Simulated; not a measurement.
## Geometry relaxation of C$_{3}$H$_{10}$NP (part 1 of 2)

System: C$_{3}$H$_{10}$NP.
Method: HF/STO-3G, RHF.

The geometry comes from this level: PBE0-D4/def2-TZVP. Figures and captions count atoms from 1; the log counts them from 0 in places.

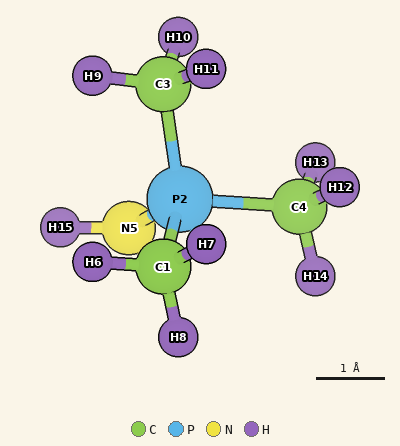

Figure 1. The input geometry (ball-and-stick view, seen at a tilt; atoms are numbered from 1 in the order of the input). Bond lengths as drawn: C–H 1.09 Å, C–P 1.80 to 1.82 Å, H–N 1.01 Å and N–P 1.56 Å.

**Input**
```yaml
crystal:
  periodic: [false, false, false]
  atoms:
    - {symbol: C, position_ang: [-1.617390, 0.188470, 0.317020]}
    - {symbol: P, position_ang: [0.100190, 0.341500, -0.267080]}
    - {symbol: C, position_ang: [1.053810, 0.152060, 1.272220]}
    - {symbol: C, position_ang: [0.407880, -1.175430, -1.185510]}
    - {symbol: "N", position_ang: [0.450250, 1.537900, -1.200290]}
    - {symbol: H, position_ang: [-1.860440, 1.052310, 0.939680]}
    - {symbol: H, position_ang: [-1.778920, -0.722680, 0.897680]}
    - {symbol: H, position_ang: [-2.281940, 0.192170, -0.548560]}
    - {symbol: H, position_ang: [0.868540, 1.015650, 1.914770]}
    - {symbol: H, position_ang: [2.116300, 0.131260, 1.024150]}
    - {symbol: H, position_ang: [0.787840, -0.757150, 1.816300]}
    - {symbol: H, position_ang: [0.182960, -2.059590, -0.587070]}
    - {symbol: H, position_ang: [1.455280, -1.192510, -1.488920]}
    - {symbol: H, position_ang: [-0.211330, -1.170900, -2.083270]}
    - {symbol: H, position_ang: [0.326970, 2.466920, -0.821150]}
basis:
  gaussian:
    orbitals: STO-3G
output: {orbitals: {seedname: orbitals}}
hamiltonian:
  xc: hf
relax:
  f_tol: 0.002
```

Run on 1 thread of Arm Neoverse V2, 24 GiB of memory available, shared host.

Launched with:
```bash
dft run input.yaml --threads 1 --pin off --max-ram 3480MiB --events-out events.jsonl --progress --plain --runs-dir runs
```

**What the program printed**
```
The last accepted step is kept in runs//last_step.txt (removed where the run ends without a failure and the disk answers)
Functional definition: HF
  name "HF"
  exchange = exact_x
  correlation = 0
565 factors; integrals over basis functions are off by at most 1.0e-5 eV
mean field evaluation 1: about -13835.7870 eV, gradient 3.1e1 eV
mean field evaluation 2: about -13835.9449 eV, gradient 3.1e1 eV
mean field evaluation 4: about -13839.3466 eV, gradient 2.2e0 eV
mean field evaluation 8: about -13839.3729 eV, gradient 3.5e-2 eV
mean field -13839.37288518 eV, -508.5875728663 hartree, gradient 4.1e-5 eV, S^2 0.000000; 0 other end points of the search recorded, 0 dependent functions left out
the calculation of the forces begins
reference -13839.37288518 eV, -508.5875728663 hartree; 25, 25 occupied and 14, 14 virtual orbitals, 565 factors
relax step   1: F+E_penalty+E_count = -13839.37288518 eV  Δ(F+E_penalty+E_count) = +0.000e0 eV  max|allowed force component| = 4.281e0 eV/Å  Δτ_max = 0.0000 Å  (24 SCF iters, accepted)
these checks for a lower state are left out or cut short: starts, cluster_reference, orbital_swaps, neighbouring_geometries, increment
565 factors; integrals over basis functions are off by at most 1.1e-5 eV
mean field evaluation 16: about -13839.6713 eV, gradient 1.9e-4 eV
mean field -13839.67129438 eV, -508.5985392023 hartree, gradient 1.4e-5 eV, S^2 0.000000; 0 other end points of the search recorded, 0 dependent functions left out
[... from here on the field's lines of each further geometry are left out, up to the last ...]
relax step   2: F+E_penalty+E_count = -13839.67129438 eV  Δ(F+E_penalty+E_count) = -2.984e-1 eV  max|allowed force component| = 2.992e0 eV/Å  Δτ_max = 0.0838 Å  (31 SCF iters, accepted)
relax step   3: F+E_penalty+E_count = -13839.92507818 eV  Δ(F+E_penalty+E_count) = -2.538e-1 eV  max|allowed force component| = 9.689e-1 eV/Å  Δτ_max = 0.1468 Å  (32 SCF iters, accepted)
relax step   4: F+E_penalty+E_count = -13839.87230958 eV  Δ(F+E_penalty+E_count) = +5.277e-2 eV  max|allowed force component| = 2.096e0 eV/Å  Δτ_max = 0.1934 Å  (30 SCF iters, rejected (line search))
relax step   5: F+E_penalty+E_count = -13839.96045973 eV  Δ(F+E_penalty+E_count) = -3.538e-2 eV  max|allowed force component| = 2.059e-1 eV/Å  Δτ_max = 0.0943 Å  (24 SCF iters, accepted)
relax step   6: F+E_penalty+E_count = -13839.95981743 eV  Δ(F+E_penalty+E_count) = +6.423e-4 eV  max|allowed force component| = 2.508e-1 eV/Å  Δτ_max = 0.0685 Å  (24 SCF iters, rejected (line search))
relax step   7: F+E_penalty+E_count = -13839.96085709 eV  Δ(F+E_penalty+E_count) = -3.974e-4 eV  max|allowed force component| = 2.176e-1 eV/Å  Δτ_max = 0.0308 Å  (25 SCF iters, accepted)
relax step   8: F+E_penalty+E_count = -13839.96286333 eV  Δ(F+E_penalty+E_count) = -2.006e-3 eV  max|allowed force component| = 8.496e-2 eV/Å  Δτ_max = 0.0290 Å  (25 SCF iters, accepted)
relax step   9: F+E_penalty+E_count = -13839.96325769 eV  Δ(F+E_penalty+E_count) = -3.944e-4 eV  max|allowed force component| = 2.687e-3 eV/Å  Δτ_max = 0.0057 Å  (26 SCF iters, accepted)
relax step  10: F+E_penalty+E_count = -13839.96326076 eV  Δ(F+E_penalty+E_count) = -3.072e-6 eV  max|allowed force component| = 2.497e-3 eV/Å  Δτ_max = 0.0014 Å  (26 SCF iters, accepted)
the calculation of the forces begins
reference -13839.96326130 eV, -508.6092687886 hartree; 25, 25 occupied and 14, 14 virtual orbitals, 565 factors
relax step  11: F+E_penalty+E_count = -13839.96326130 eV  Δ(F+E_penalty+E_count) = -5.327e-7 eV  max|allowed force component| = 8.337e-4 eV/Å  Δτ_max = 0.0006 Å  (26 SCF iters, accepted)
565 factors; integrals over basis functions are off by at most 1.3e-5 eV
mean field evaluation 96: about -13839.9650 eV, gradient 2.9e-1 eV
```

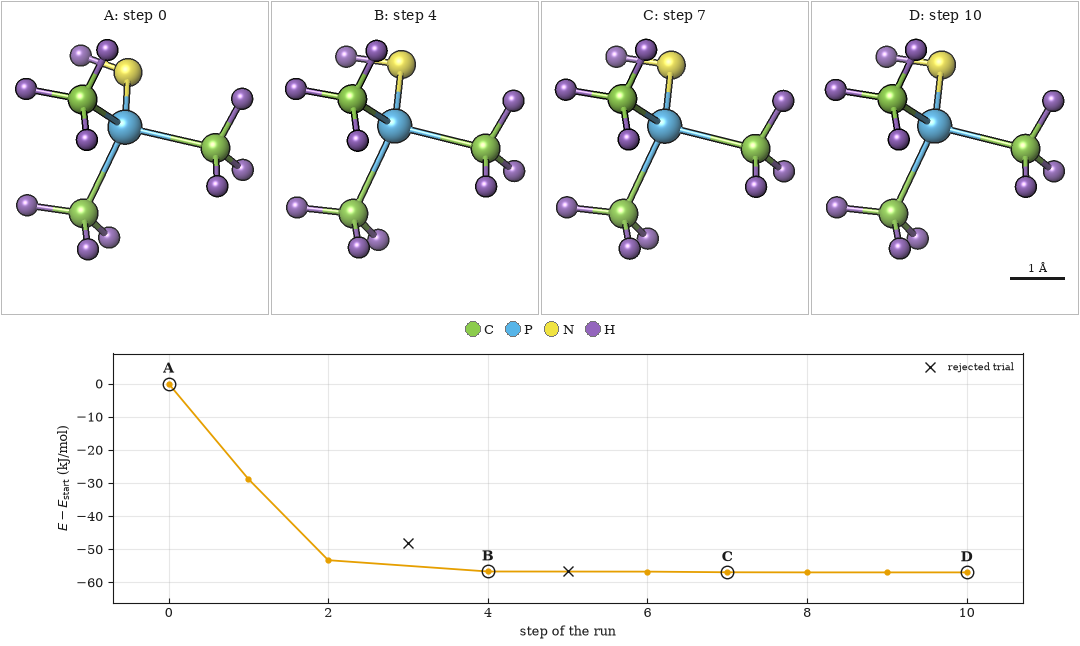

Figure 2. Frames of the relaxation (ball-and-stick view, seen at a tilt) above the curves, on which the letters mark them (the first geometry is step 0 here and step 1 in the log).

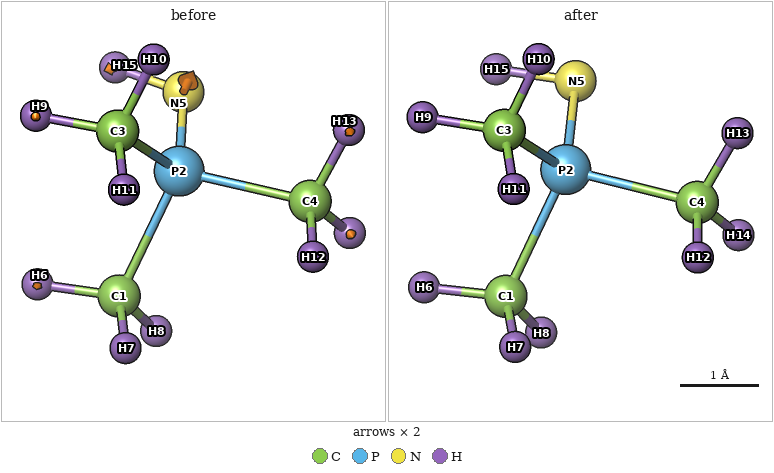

Figure 3. Before (left) and after (right) the relaxation, at one scale (ball-and-stick view, seen at a tilt). The orange arrows give the displacements, magnified 2 times. Over 10 geometry steps the energy falls by 57.0 kJ/mol. The largest force component goes from 4.3 to 0.00083 eV/Å. The line search rejected the trial steps at points 3, 5 (counted from 0) and went back. The atom that moves furthest after the best rigid fit is N5 (0.22 Å). Largest moves by element: N 0.22 Å, H 0.09 Å, P 0.03 Å, C 0.02 Å. Among the contacts that change: P2–N5 1.557 → 1.744 Å, N5–H15 1.011 → 1.057 Å, P2–C4 1.800 → 1.825 Å, C1–P2 1.821 → 1.840 Å. Among the angles that change: P2–N5–H15 117.0° → 99.0°. (Atoms are counted from 1 in the order of the input.)

```
mean field -13839.96326130 eV, -508.6092687886 hartree, gradient 1.6e-5 eV, S^2 0.000000; 1 other end points of the search recorded, 0 dependent functions left out
the calculation of the forces begins
reference -13839.96326130 eV, -508.6092687886 hartree; 25, 25 occupied and 14, 14 virtual orbitals, 565 factors
Total energy: -13839.96326130 eV, -508.6092687886 hartree
Atom 0 at    -1.625972     0.193936     0.314865 Å, force    -0.000108     0.000267    -0.000220 eV/Å
Atom 1 at     0.105485     0.369544    -0.280978 Å, force    -0.000195    -0.000834     0.000514 eV/Å
Atom 2 at     1.062042     0.157335     1.275869 Å, force     0.000246     0.000256    -0.000106 eV/Å
Atom 3 at     0.403508    -1.194226    -1.174113 Å, force     0.000009    -0.000199    -0.000037 eV/Å
Atom 4 at     0.513776     1.665428    -1.373629 Å, force     0.000113     0.000286    -0.000336 eV/Å
Atom 5 at    -1.883980     1.021930     0.963478 Å, force     0.000085    -0.000068    -0.000032 eV/Å
Atom 6 at    -1.760848    -0.730172     0.864460 Å, force     0.000065    -0.000053    -0.000024 eV/Å
Atom 7 at    -2.305966     0.199383    -0.527883 Å, force     0.000113     0.000102     0.000142 eV/Å
Atom 8 at     0.870455     0.984503     1.948125 Å, force    -0.000057    -0.000074    -0.000077 eV/Å
Atom 9 at     2.122044     0.138931     1.055182 Å, force    -0.000177     0.000117     0.000042 eV/Å
Atom 10 at     0.795498    -0.764909     1.778506 Å, force    -0.000028    -0.000056    -0.000068 eV/Å
Atom 11 at     0.171777    -2.054848    -0.558003 Å, force    -0.000023    -0.000030     0.000031 eV/Å
Atom 12 at     1.441912    -1.247731    -1.476121 Å, force    -0.000075     0.000045    -0.000005 eV/Å
Atom 13 at    -0.209430    -1.225477    -2.066125 Å, force     0.000079     0.000063     0.000030 eV/Å
Atom 14 at     0.299701     2.486354    -0.743661 Å, force    -0.000048     0.000178     0.000146 eV/Å
Dipole moment:    -0.258289    -0.639406     0.698077 e Å
```

**Trajectory as extended XYZ (Å, eV, eV/Å), 11 frames, from step=1 to step=11**
```
15
Properties=species:S:1:pos:R:3:forces:R:3 step=1 energy=-13839.37289
C    -1.6174    0.1885    0.3170   -0.9389  -0.1635   0.4433
P     0.1002    0.3415   -0.2671   -0.8804  -0.9849   2.4219
C     1.0538    0.1521    1.2722    0.4409  -0.1817   0.9355
C     0.4079   -1.1754   -1.1855    0.2373  -0.6759  -0.6895
N     0.4502    1.5379   -1.2003    1.5556   1.7503  -4.2810
H    -1.8604    1.0523    0.9397   -0.0133  -0.4055  -0.2199
H    -1.7789   -0.7227    0.8977   -0.0166   0.3673  -0.2541
H    -2.2819    0.1922   -0.5486    0.1322  -0.0578   0.4125
H     0.8685    1.0156    1.9148    0.1394  -0.4078  -0.1644
H     2.1163    0.1313    1.0241   -0.3649  -0.0507   0.2346
H     0.7878   -0.7571    1.8163    0.1829   0.3640  -0.1828
H     0.1830   -2.0596   -0.5871    0.0919   0.2996  -0.2465
H     1.4553   -1.1925   -1.4889   -0.3797  -0.1464   0.0599
H    -0.2113   -1.1709   -2.0833    0.2528  -0.1539   0.2858
H     0.3270    2.4669   -0.8212   -0.4393   0.4469   1.2446
15
Properties=species:S:1:pos:R:3:forces:R:3 step=2 energy=-13839.67129
C    -1.6275    0.1879    0.3247   -0.2750   0.0130   0.0836
P     0.1043    0.3786   -0.2773   -0.7516  -1.3835   2.0498
C     1.0567    0.1513    1.2845    0.1596   0.0076   0.2392
C     0.4111   -1.1637   -1.1941    0.0654  -0.2136  -0.1916
N     0.4768    1.5685   -1.2736    1.0912   1.5364  -2.9921
H    -1.9020    1.0306    0.9477    0.0390  -0.0068   0.0039
H    -1.7666   -0.7185    0.9013    0.0961  -0.0258  -0.0154
H    -2.3093    0.1647   -0.5167    0.0423  -0.0039  -0.0163
H     0.8950    0.9929    1.9472   -0.0328  -0.0060  -0.0218
H     2.1165    0.1035    1.0658   -0.0224  -0.0030  -0.0396
H     0.7762   -0.7527    1.8111   -0.0651  -0.0237  -0.0730
H     0.1834   -2.0310   -0.5873   -0.0097  -0.0070   0.0267
H     1.4489   -1.2131   -1.4997   -0.0024   0.0401   0.0395
H    -0.1999   -1.1916   -2.0877   -0.0221   0.0402   0.0321
H     0.3363    2.4928   -0.8461   -0.3125   0.0359   0.8750
15
Properties=species:S:1:pos:R:3:forces:R:3 step=3 energy=-13839.92508
C    -1.6317    0.1899    0.3359    0.5670   0.0457  -0.2693
P     0.1068    0.4002   -0.2833   -0.2304  -0.9146   0.6071
C     1.0529    0.1534    1.2958   -0.2666   0.0563  -0.5671
C     0.4088   -1.1682   -1.1880   -0.1223   0.3513   0.3588
N     0.5237    1.6201   -1.4028    0.0086   0.9689   0.0128
H    -1.9105    1.0156    0.9731   -0.0364   0.1177   0.0883
H    -1.7113   -0.7296    0.8989   -0.0807  -0.0726   0.0701
H    -2.3168    0.1503   -0.4980   -0.1001   0.0116  -0.0922
H     0.8850    0.9779    1.9723   -0.0251   0.1174   0.0916
H     2.1102    0.0894    1.0848    0.1365   0.0083  -0.0076
H     0.7349   -0.7625    1.7741    0.0163  -0.0738   0.1047
H     0.1779   -2.0249   -0.5722   -0.0223  -0.1593   0.0563
H     1.4452   -1.2149   -1.4860    0.1320  -0.0166  -0.0638
H    -0.2057   -1.1932   -2.0751   -0.0625  -0.0136  -0.1331
H     0.3306    2.4961   -0.8296    0.0860  -0.4269  -0.2566
```

Timing: the run behind this (15 atoms in its input) took 12 s on one thread of Arm Neoverse V2. The machine was shared with other jobs. The program was a development build.
